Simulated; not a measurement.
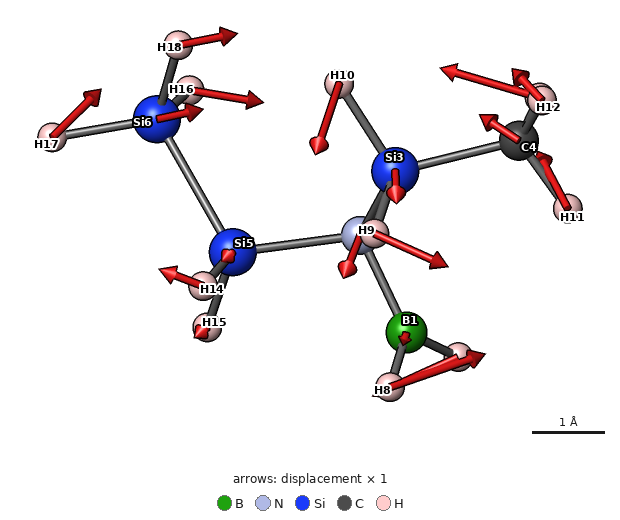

A relaxation of CH$_{12}$BNSi$_{3}$ (coarse preliminary run). The starting structure is drawn; red arrows show the displacements, at their true length. The two geometries are superimposed by the best rigid fit.

Style: ball-and-stick. Shown at a tilt.

The start comes from a force field.

Computed with an electronic-structure code, RKS PBE-D4/def2-SVP.

Input
```yaml
crystal:
  periodic: [false, false, false]
  atoms:
    - {symbol: B, position_ang: [-1.083500, 0.747800, 1.659500]}
    - {symbol: N, position_ang: [-0.572400, 0.456500, 0.270300]}
    - {symbol: Si, position_ang: [-0.051900, -1.249000, 0.282700]}
    - {symbol: C, position_ang: [-1.419100, -2.382200, 0.404500]}
    - {symbol: Si, position_ang: [0.865900, 1.500200, -0.015300]}
    - {symbol: Si, position_ang: [1.448100, 1.487900, -2.156600]}
    - {symbol: H, position_ang: [-2.224000, 1.158700, 1.752300]}
    - {symbol: H, position_ang: [-0.429700, 0.701000, 2.615600]}
    - {symbol: H, position_ang: [0.877300, -1.466400, 1.485500]}
    - {symbol: H, position_ang: [0.710100, -1.557600, -0.919900]}
    - {symbol: H, position_ang: [-2.049200, -2.204700, 1.376400]}
    - {symbol: H, position_ang: [-1.126300, -3.438000, 0.402300]}
    - {symbol: H, position_ang: [-2.217900, -2.181000, -0.467500]}
    - {symbol: H, position_ang: [1.967400, 1.077000, 0.854000]}
    - {symbol: H, position_ang: [0.531400, 2.881800, 0.358700]}
    - {symbol: H, position_ang: [0.309200, 1.926100, -2.957300]}
    - {symbol: H, position_ang: [2.583800, 2.423400, -2.371100]}
    - {symbol: H, position_ang: [1.843200, 0.129700, -2.522500]}
basis:
  gaussian: {orbitals: def2-SVP}
hamiltonian: {xc: pbe, dispersion: d4}
relax: {f_tol: 0.03, max_steps: 200}
```

Launched with:
```bash
dft run in.yaml --threads 4 --pin off --events-out ev --progress --plain --max-ram 11315MiB
```

Atoms of which element are displaced furthest, and by how much?

Answer. Hydrogen: up to 1.53 Å, against 0.97 Å for nitrogen.

What did the optimiser do to the structure, and how much energy did it gain?

Answer. The largest moves after the best rigid fit, 1.53 Å, are those of H8 and H10. Largest moves by element: H 1.53 Å, N 0.97 Å, C 0.73 Å, Si 0.71 Å, B 0.21 Å. Near-neighbour distances that change, for instance: Si5–Si6 2.219 → 2.358 Å, Si3–C4 1.780 → 1.880 Å, C4–H13 1.200 → 1.109 Å, B1–N2 1.509 → 1.418 Å. Bond angles that change, for instance: B1–N2–Si5 107.8° → 122.0°, B1–N2–Si3 106.1° → 117.7°, Si3–N2–Si5 108.8° → 120.2°. After 23 accepted moves (26 points after the start) the energy has fallen by 167.1 kJ/mol. Largest force component: 4.5 eV/Å at the start, 0.022 eV/Å at the end. The line search rejected the trial steps at points 15, 19, 23 of the run, counted from 0. The run took 65 s on 4 threads of Arm Neoverse V2 (shared host).
